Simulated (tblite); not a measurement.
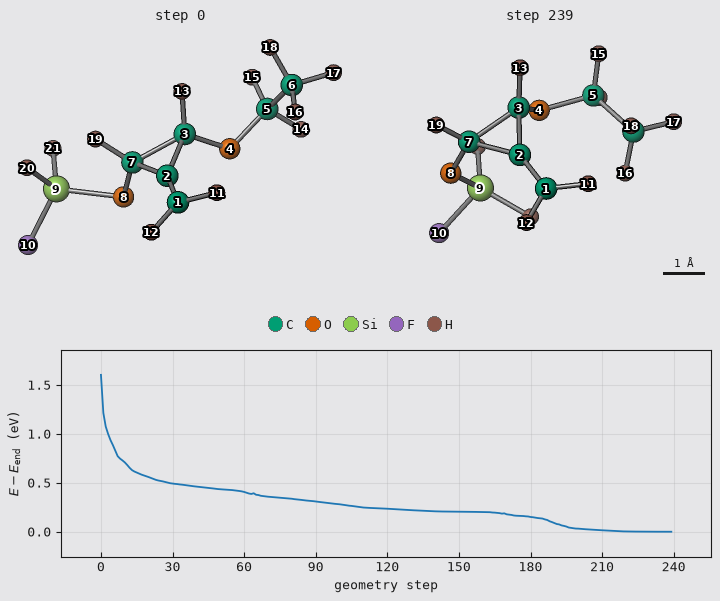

First and last geometry of a relaxation of C$_{6}$H$_{11}$FO$_{2}$Si, with the history of the run. A ball-and-stick model, seen from a free direction.

All numbers below come from GFN2-xTB geometry optimisation, gas phase in tblite. 

What do the curves and the structures tell?

Answer. It converged. Over 239 geometry steps the energy falls by 1.603 eV. The largest move after the best rigid fit is that of H21, 3.58 Å. By element the largest moves are H 3.58 Å, Si 1.60 Å, O 1.59 Å, C 1.38 Å, F 1.31 Å. Among the contacts that change: O4–Si9 4.536 → 2.595 Å, O8–Si9 1.739 → 1.620 Å, Si9–F10 1.657 → 1.609 Å, C3–H13 1.128 → 1.090 Å. Among the angles between lasting bonds that change: C7–O8–Si9 105.6° → 128.3°, O8–Si9–F10 113.1° → 97.8°, H20–Si9–H21 107.3° → 118.1°. Among other motions, torsion angles change about C7–O8 by about 155°, C3–O4 by about 50°, O8–Si9 by about 45°. The run took 3.6 s on 1 thread of Arm Neoverse N1, with other jobs on the host.

```json
{"step": "0", "E − E(0), eV": "0.0000"}
{"step": "1", "E − E(0), eV": "-0.3891"}
{"step": "2", "E − E(0), eV": "-0.5284"}
{"step": "3", "E − E(0), eV": "-0.6043"}
{"step": "4", "E − E(0), eV": "-0.6674"}
{"step": "5", "E − E(0), eV": "-0.7182"}
{"step": "6", "E − E(0), eV": "-0.7749"}
{"step": "7", "E − E(0), eV": "-0.8310"}
{"step": "8", "E − E(0), eV": "-0.8562"}
{"step": "9", "E − E(0), eV": "-0.8744"}
{"step": "10", "E − E(0), eV": "-0.8950"}
{"step": "22", "E − E(0), eV": "-1.0644"}
{"step": "34", "E − E(0), eV": "-1.1225"}
{"step": "46", "E − E(0), eV": "-1.1581"}
{"step": "58", "E − E(0), eV": "-1.1871"}
{"step": "70", "E − E(0), eV": "-1.2455"}
{"step": "82", "E − E(0), eV": "-1.2730"}
{"step": "94", "E − E(0), eV": "-1.3064"}
{"step": "106", "E − E(0), eV": "-1.3431"}
{"step": "118", "E − E(0), eV": "-1.3657"}
{"step": "131", "E − E(0), eV": "-1.3844"}
{"step": "143", "E − E(0), eV": "-1.3968"}
{"step": "155", "E − E(0), eV": "-1.4002"}
{"step": "167", "E − E(0), eV": "-1.4132"}
{"step": "179", "E − E(0), eV": "-1.4475"}
{"step": "191", "E − E(0), eV": "-1.5247"}
{"step": "203", "E − E(0), eV": "-1.5779"}
{"step": "215", "E − E(0), eV": "-1.5944"}
{"step": "227", "E − E(0), eV": "-1.6027"}
{"step": "239", "E − E(0), eV": "-1.6035"}
```
